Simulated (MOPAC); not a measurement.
# CH4BS (SMILES [BH]SC): PM6-D3H4 (COSMO dmf)

We compute a short trajectory of CH4BS. 

Program for the calculation: MOPAC 23.2.5.

5 further runs of the same task are left out: 3 that didn't finish, 2 set aside as unsound or not needed.

### 1 The molecule

The species is CH4BS (7 atoms), meant as a doublet with charge 0. As SMILES, `[BH]SC`. All atoms were displaced at random from a relaxed shape. The run starts from this shape.

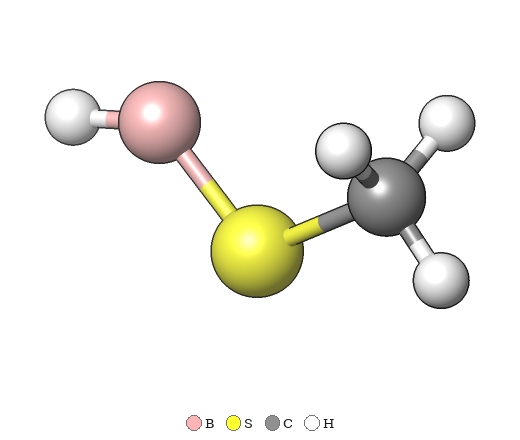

The structure, seen from a chosen angle (boron pink, sulfur yellow, carbon grey, hydrogen white).

### 2 A short trajectory at PM6-D3H4 (COSMO dmf)

File mol.mop:

```
PM6-D3H4 CYCLES=39 EPS=37.2 DRC DOUBLET T-PRIORITY=2 THREADS=1 AUX(PRECISION=6)
CH4BS, PM6-D3H4
[BH]SC
B -1.734219 1 -0.398732 1 -0.311143 1
S -0.285061 1 -0.976900 1 0.406723 1
C 1.021188 1 0.366870 1 0.122308 1
H -2.719061 1 -0.904771 1 -0.346704 1
H 1.251271 1 0.492559 1 -0.945534 1
H 0.621310 1 1.332628 1 0.431147 1
H 1.884239 1 0.018441 1 0.644876 1
```

Launch:

```bash
$ mopac mol.mop
```

mol.out:

```text
MOPAC v23.2.5
PM6-D3H4 CALCULATION RESULTS
[...]
          CARTESIAN COORDINATES
    NO.       ATOM           X           Y           Z
     1         B         -1.7342     -0.3987     -0.3111
     2         S         -0.2851     -0.9769      0.4067
     3         C          1.0212      0.3669      0.1223
     4         H         -2.7191     -0.9048     -0.3467
     5         H          1.2513      0.4926     -0.9455
     6         H          0.6213      1.3326      0.4311
     7         H          1.8842      0.0184      0.6449
           Empirical Formula: C H4 B S  =     7 atoms
      MOLECULAR POINT GROUP   :   Cs
[...]
 FEMTOSECONDS  POINT  POTENTIAL + KINETIC  =   TOTAL     ERROR    REF%   MOVEMENT
     0.000       1    40.44482    0.00000    40.44482   0.00000     1   %  0.0000
[...]
 * JOB ENDED NORMALLY *
[...]
```

Wall time 1.8 s (1 thread of Arm Neoverse N1, shared host).

Steps, from the record of the run:

```csv
step,potential energy change (eV)
0,0.0000
2,-0.2881
4,-0.5859
6,-0.6993
8,-0.5191
10,-0.3848
12,-0.1274
14,-0.1526
16,-0.4018
18,-0.6017
20,-0.5611
22,-0.6360
24,-0.3515
26,-0.1858
28,-0.3550
30,-0.5345
32,-0.5027
34,-0.6238
36,-0.5413
38,-0.3821
```

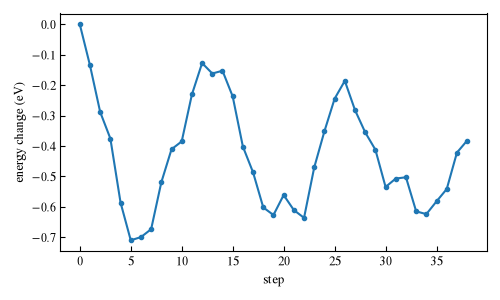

Energy along the run.
